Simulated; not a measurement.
# How the conductance of Fe/GaP/Pt changes with thickness, part 3 of 7

Aim: the conductance of Fe/GaP/Pt junctions as the barrier thickens. The lower electrode is Fe bcc(001) sqrt2 x sqrt2, the upper one Pt fcc(001) sqrt2 x sqrt2; the barrier is GaP zinc blende(001) (Ga and Ga faces). In the first transport cell, after relaxation, the nearest pair of electrode and barrier is Fe–Ga at 2.50 Å, at a slant, at the lower face and Pt–Ga at 2.49 Å, at a slant, at the upper one. All share a net of side 4.002 Å, which strains the lower electrode by +0.0 %, the upper one by +0.8 % and the barrier by +2.7 %, against typed lattice constants near PBE's. The first steps treat the bulk electrodes alone.

PBE DFT, plane waves, PAW files (the session's first sound run).

So far. Step 4 (Relaxing the interfaces): The largest force component on a free atom ends at 0.011 eV/Å. The work functions of the outer faces are 3.95 and 5.62 eV.

## 5. The open system: T(E)

This step: PBE DFT, plane waves, PAW files; ballistic transmission by layer matching between semi-infinite leads.

System of this step: Fe/GaP/Pt. The cell holds 55 atoms: 26 Fe, 4 Ga, 3 P and 22 Pt. Cell: a = 4.002 Å, b = 4.002 Å, c = 62.972 Å, α = 90.0°, β = 90.0°, γ = 90.0°. Regions: left electrode, 26 atoms (26 Fe); barrier, 7 atoms (4 Ga and 3 P); right electrode, 22 atoms (22 Pt). Vacuum lies along c.

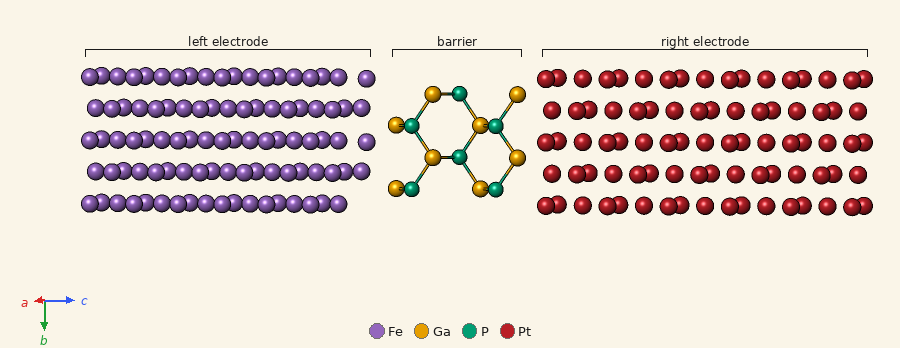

The cell of this step (iron purple, gallium orange, phosphorus teal, platinum red). 1×2×1 cells are drawn. Some periodic images of atoms are drawn too.

The relaxed core is set between ideal electrode layers (this cell holds 7 atomic planes between the electrodes; where that differs from the relaxed slab, whole periods were copied in or cut out without a new relaxation), which the solver continues as semi-infinite leads. A wide energy window on a coarse mesh (8×8) shows where the Fermi level lies against the barrier's bands; the projected density of states shows how far the metals' states reach in.

The input, input.yaml:

```yaml
crystal:
  lattice:
    - [4.002, 0.0, 0.0]
    - [0.0, 4.002, 0.0]
    - [0.0, 0.0, 62.9720446575]
  atoms:
    - { symbol: Fe, position: [0.0072365, 0.99317917, 0.111160437], spin: 2.4 }
    - { symbol: Fe, position: [0.5072365, 0.49317917, 0.111160437], spin: 2.4 }
    - { symbol: Fe, position: [0.5072365, 0.99317917, 0.1336716832], spin: 2.4 }
    - { symbol: Fe, position: [0.0072365, 0.49317917, 0.1336716832], spin: 2.4 }
    - { symbol: Fe, position: [0.0072365, 0.99317917, 0.1561829294], spin: 2.4 }
    - { symbol: Fe, position: [0.5072365, 0.49317917, 0.1561829294], spin: 2.4 }
    - { symbol: Fe, position: [0.5072365, 0.99317917, 0.1786941757], spin: 2.4 }
    - { symbol: Fe, position: [0.0072365, 0.49317917, 0.1786941757], spin: 2.4 }
    - { symbol: Fe, position: [0.0072365, 0.99317917, 0.2012054219], spin: 2.4 }
    - { symbol: Fe, position: [0.5072365, 0.49317917, 0.2012054219], spin: 2.4 }
    - { symbol: Fe, position: [0.5072365, 0.99317917, 0.2237166681], spin: 2.4 }
    - { symbol: Fe, position: [0.0072365, 0.49317917, 0.2237166681], spin: 2.4 }
    - { symbol: Fe, position: [0.0072365, 0.99317917, 0.2462279144], spin: 2.4 }
    - { symbol: Fe, position: [0.5072365, 0.49317917, 0.2462279144], spin: 2.4 }
    - { symbol: Fe, position: [0.5072365, 0.99317917, 0.2687391606], spin: 2.4 }
    - { symbol: Fe, position: [0.0072365, 0.49317917, 0.2687391606], spin: 2.4 }
    - { symbol: Fe, position: [0.0072365, 0.99317917, 0.2912504068], spin: 2.4 }
    - { symbol: Fe, position: [0.5072365, 0.49317917, 0.2912504068], spin: 2.4 }
    - { symbol: Fe, position: [0.5072365, 0.99317917, 0.3137616531], spin: 2.4 }
    - { symbol: Fe, position: [0.0072365, 0.49317917, 0.3137616531], spin: 2.4 }
    - { symbol: Fe, position: [0.0072365, 0.99317917, 0.3362728993], spin: 2.4 }
    - { symbol: Fe, position: [0.5072365, 0.49317917, 0.3362728993], spin: 2.4 }
    - { symbol: Fe, position: [0.5072365, 0.99317917, 0.3587841456], spin: 2.4 }
    - { symbol: Fe, position: [0.0072365, 0.49317917, 0.3587841456], spin: 2.4 }
    - { symbol: Fe, position: [0.03056286, 0.0238743, 0.3818464784], spin: 2.4 }
    - { symbol: Fe, position: [0.46943714, 0.4761257, 0.3818464784], spin: 2.4 }
    - { symbol: Ga, position: [0.25, 0.75, 0.4147024023] }
    - { symbol: P, position: [0.75, 0.75, 0.436476077] }
    - { symbol: Ga, position: [0.75, 0.25, 0.4580777986] }
    - { symbol: P, position: [0.25, 0.25, 0.4793005473] }
    - { symbol: Ga, position: [0.25, 0.75, 0.5006836879] }
    - { symbol: P, position: [0.75, 0.75, 0.5221891686] }
    - { symbol: Ga, position: [0.75, 0.25, 0.5444153519] }
    - { symbol: Pt, position: [0.00823455, 0.99800351, 0.5765533441] }
    - { symbol: Pt, position: [0.49176545, 0.50199649, 0.5765533441] }
    - { symbol: Pt, position: [0.5, 0.0, 0.6079946124] }
    - { symbol: Pt, position: [0.0, 0.5, 0.6079946124] }
    - { symbol: Pt, position: [0.0, 0.0, 0.639199607] }
    - { symbol: Pt, position: [0.5, 0.5, 0.639199607] }
    - { symbol: Pt, position: [0.5, 0.0, 0.6704046015] }
    - { symbol: Pt, position: [0.0, 0.5, 0.6704046015] }
    - { symbol: Pt, position: [0.0, 0.0, 0.701609596] }
    - { symbol: Pt, position: [0.5, 0.5, 0.701609596] }
    - { symbol: Pt, position: [0.5, 0.0, 0.7328145905] }
    - { symbol: Pt, position: [0.0, 0.5, 0.7328145905] }
    - { symbol: Pt, position: [0.0, 0.0, 0.764019585] }
    - { symbol: Pt, position: [0.5, 0.5, 0.764019585] }
    - { symbol: Pt, position: [0.5, 0.0, 0.7952245795] }
    - { symbol: Pt, position: [0.0, 0.5, 0.7952245795] }
    - { symbol: Pt, position: [0.0, 0.0, 0.826429574] }
    - { symbol: Pt, position: [0.5, 0.5, 0.826429574] }
    - { symbol: Pt, position: [0.5, 0.0, 0.8576345685] }
    - { symbol: Pt, position: [0.0, 0.5, 0.8576345685] }
    - { symbol: Pt, position: [0.0, 0.0, 0.888839563] }
    - { symbol: Pt, position: [0.5, 0.5, 0.888839563] }
magnetization:
  spin_polarized: true
kpoints:
  mp_grid: { grid: [8, 8, 1] }
scf:
  occupations: { method: fermi_dirac, width: 0.1 }
  max_iter: 150
hamiltonian:
  xc: pbe
output:
  transmission:
    kmesh: [8, 8]
    e_range: [-3, 3]
    de: 0.1
    leads: [[10, 12], [43, 45]]
  dos: { projected: true, e_range: [-6, 5], de: 0.05 }
  write_potential: true
  write_density: true
  volumetric_format: npy
  elf: true
```

Run with:

```sh
dft run input.yaml --threads 8 --pin off --max-ram 40960MiB --backend cuda --events-out ev --progress --plain --runs-dir out --max-vram 78GiB
```

Numbers of over 12 decimals in the logs are rounded to 6 here.

What it wrote:

```text
[...]
Crystal: 55 atoms, lattice volume = 1008.561 Å³
Basis set: ecut = 420 eV, 19731 PW (Γ)
Bands: 565, of which v1, the nominal top of the filled ones, is band 440 counted from 1 (439 counted from 0)
Symmetry: 1 space group operations
[...]
k-points: 34 of 64 (time reversal used)
[...]
Starting moments: Σ|m| = 62.4 μB on 26 of 55 sites
[...]
SCF iter   1: F=—  HF=-409400.933472 eV  |F-HF|=—  |Δ(HF+E_count)|=         —  Δρ=6.50e-2 (↑6.05e-2 ↓6.50e-2)  dr2=2.80e4  dr2_m=2.37e0  M=55.951 μB ∫|m|=56.905 μB  β_m=0.30  ethr=3.10e-3  ⟨swp⟩=7.2  Hψ=155839  notcnv=0  defer=1008
[...]
SCF iter   6: F=—  HF=-409394.600285 eV  |F-HF|=—  |Δ(HF+E_count)|=   4.31e-1  Δρ=2.73e-3 (↑2.73e-3 ↓2.46e-3)  dr2=7.49e-1  dr2_m=5.31e-2  M=59.294 μB ∫|m|=62.365 μB  β_m=0.46  ethr=1.19e-4  ⟨swp⟩=2.2  Hψ=59540  notcnv=0  defer=4050
[...]
SCF iter  18: F=—  HF=-409394.665238 eV  |F-HF|=—  |Δ(HF+E_count)|=  4.66e-10  Δρ=1.16e-6 (↑1.16e-6 ↓8.76e-7)  dr2=4.00e-7  dr2_m=3.62e-9  M=59.388 μB ∫|m|=62.620 μB  β_m=0.62  ethr=1.08e-10  ⟨swp⟩=1.1  Hψ=38883  notcnv=0  defer=4048
[...]
SCF 1 converged in 20 iterations: F = -409394.665238 eV  dr2 = 9.30e-8
[...]
SCF converged after 20 iterations
[...]
--- Transmission ---
  basis      : 137 plane waves across, 61 finite elements along
  points     : 34, standing for a mesh of 8 x 8
  on the GPU : 34 up, 34 down of these points
  energies   : 61 from -3.000000 to 3.000000 eV about the Fermi level, 0.100000 eV apart; the leads are filled to 0.000000 eV, and channels, transmission and decay are at 0.000000 eV
  crystal 0  : Fe4, at the sites [10, 12], period 2.8352 Å, over 17.01 Å; its Hamiltonian steps by up to 5.9 meV
    offset         : up to 0.0000 Å between an atom of the period and one for which it stands
    channels       : 3.968750e0 up, 1.843750e0 down
    conductance    : none, the energies end too early or step too widely for 300 K: set another output.transmission.e_range or a lower de, or, where they end at an eighth of basis.ecutwfc, a higher one
    slowest decay  : 0.0730 /Å at (0.5000, 0.2500)
  crystal 1  : Pt2, at the sites [43, 45], period 1.9650 Å, over 19.65 Å; its Hamiltonian steps by up to 4.3 meV
[...]
channels       : 4.328125e0 up, 4.328125e0 down
[...]
slowest decay  : 0.0413 /Å at (0.3750, 0.5000)
  junction   : crystal 0 to crystal 1, 16.21 to 45.86 Å
    transmission   : 7.929629e-2 up, 5.467981e-2 down
[...]
```

Wall time 2.8 min (1 × NVIDIA GB200 with 8 threads of Arm Neoverse V2, shared host); peak memory 15 GiB; 18 min of CPU time.

Reading the cycles: dr2 is the Hartree energy of the density residual (eV), the measure of convergence; HF is the Harris–Foulkes estimate of the energy, which meets the free energy F at convergence.

This step gave:

```yaml
free_energy: -409394.6652 eV
fermi_energy: 13.08 eV
total_moment: 59.39 μB
absolute_moment: 62.62 μB
level_to_which_the_leads_are_filled: 0 eV from the Fermi level
transmission_at_the_fermi_level_spin_up: 0.07930
transmission_at_the_fermi_level_spin_down: 0.05468
potential_step_in_the_lower_lead: 5.9 meV
potential_step_in_the_upper_lead: 4.3 meV
```

Each spin. Transmission, zone mean against energy, zero at the Fermi level:

| energy (eV) | transmission, up | transmission, down |
| --- | --- | --- |
| -3.0000 | 0.414 | 0.545 |
| -2.9000 | 0.471 | 0.514 |
| -2.8000 | 0.372 | 0.464 |
| -2.7000 | 0.522 | 0.488 |
| -2.5000 | 0.499 | 0.220 |
| -2.3000 | 0.367 | 0.210 |
| -2.0000 | 0.310 | 0.240 |
| -1.8000 | 0.303 | 0.283 |
| -1.5000 | 0.268 | 0.354 |
| -1.4000 | 0.343 | 0.278 |
| -1.3000 | 0.230 | 0.258 |
| -1.0000 | 0.239 | 0.273 |
| -0.8000 | 0.157 | 0.237 |
| -0.5000 | 0.113 | 0.164 |
| -0.3000 | 0.101 | 0.0736 |
| 0.0000 | 0.0793 | 0.0547 |
| 0.2000 | 0.0745 | 0.0314 |
| 0.5000 | 0.105 | 0.0564 |
| 0.7000 | 0.119 | 0.126 |
| 1.0000 | 0.198 | 0.166 |
| 1.2000 | 0.258 | 0.112 |
| 1.5000 | 0.334 | 0.258 |
| 1.7000 | 0.448 | 0.297 |
| 2.0000 | 0.456 | 0.507 |
| 2.2000 | 0.508 | 0.516 |
| 2.5000 | 0.631 | 0.547 |
| 2.6000 | 0.623 | 0.625 |
| 2.7000 | 0.587 | 0.538 |
| 3.0000 | 0.580 | 0.537 |

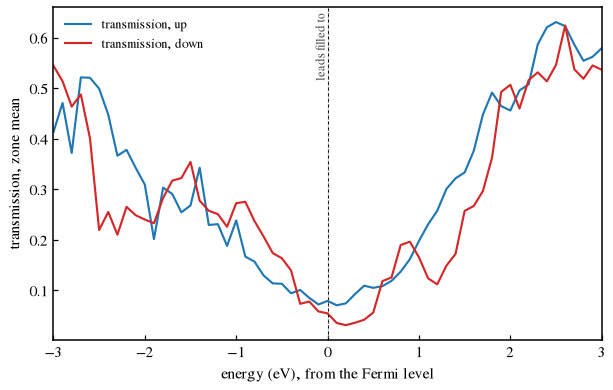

Transmission, zone mean, plotted against energy.

Each spin. The open channels, zone mean by energy, zero at the Fermi level:

| energy (eV) | lower lead, up | upper lead, up | lower lead, down | upper lead, down |
| --- | --- | --- | --- | --- |
| -3.00 | 3.86 | 4.12 | 2.52 | 4.12 |
| -2.00 | 3.03 | 4.09 | 1.36 | 4.09 |
| -1.00 | 5.62 | 3.75 | 5.48 | 3.75 |
| 0.00 | 3.97 | 4.33 | 1.84 | 4.33 |
| 1.00 | 2.17 | 1.83 | 4.81 | 1.83 |
| 2.00 | 2.36 | 2.17 | 4.38 | 2.17 |
| 3.00 | 2.48 | 2.09 | 2.23 | 2.09 |

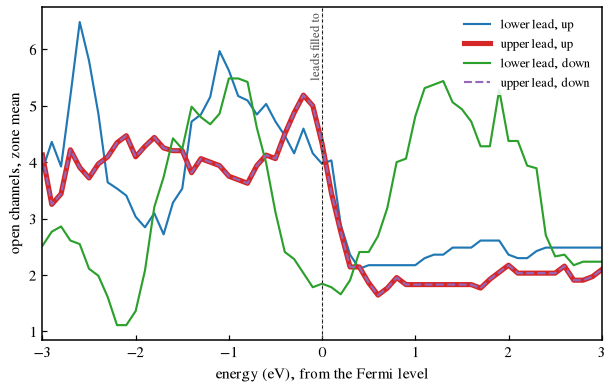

Open channels, zone mean against energy.

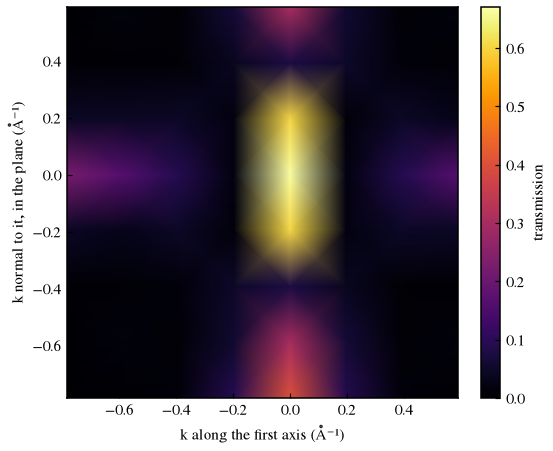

Transmission over k1 and k2. At 0.0000 eV from the Fermi level, spin up.

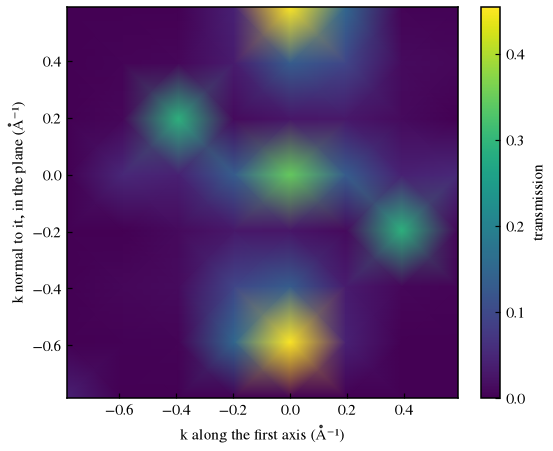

Transmission over k1 and k2. At 0.0000 eV from the Fermi level, spin dn.

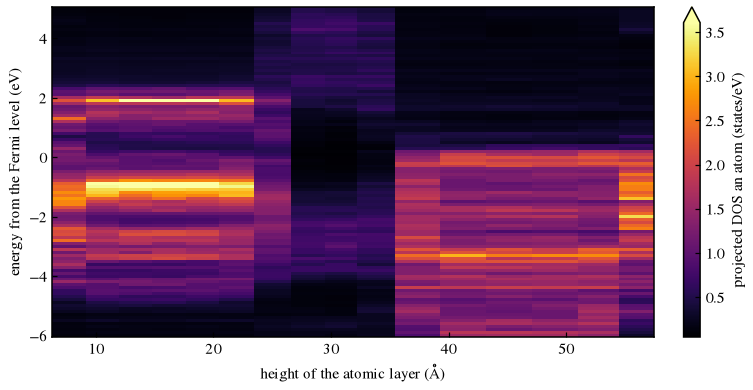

Projected DOS an atom over height of the atomic layer and energy from the Fermi level. Layers: Fe2 Fe2 Fe2 Fe2 Fe2 Fe2 Fe2 Fe2 Fe2 Fe2 Fe2 Fe2 Fe2 Ga P Ga P Ga P Ga Pt2 Pt2 Pt2 Pt2 Pt2 Pt2 Pt2 Pt2 Pt2 Pt2 Pt2; projections on atoms miss part of the total, and the computed bands can run out at the top of the range; a column is the mean of 2 neighbouring layers, the last of those left over.

At the Fermi level the transmission is 0.079 (up) and 0.055 (down), as a zone mean for one spin on this coarse mesh. At the Fermi level the layers of this cell's barrier hold from 0.058 to 0.31 states an eV and atom: none is empty there, through tails of the electrodes' states or through bands of its own. In the worse lead the potential repeats within 5.9 meV, which the program lets pass.

[end of part 3 of 7]

[Logs are printed without paths, hosts, clocks, repeated set-up lines and the standing remarks that a program may print on its own settings, such as how far it seeks lower states.]

[Hosts, paths, dates, database ids (printed as entryN), source tags and the programs' standing remarks are cut or masked in the printed files.]
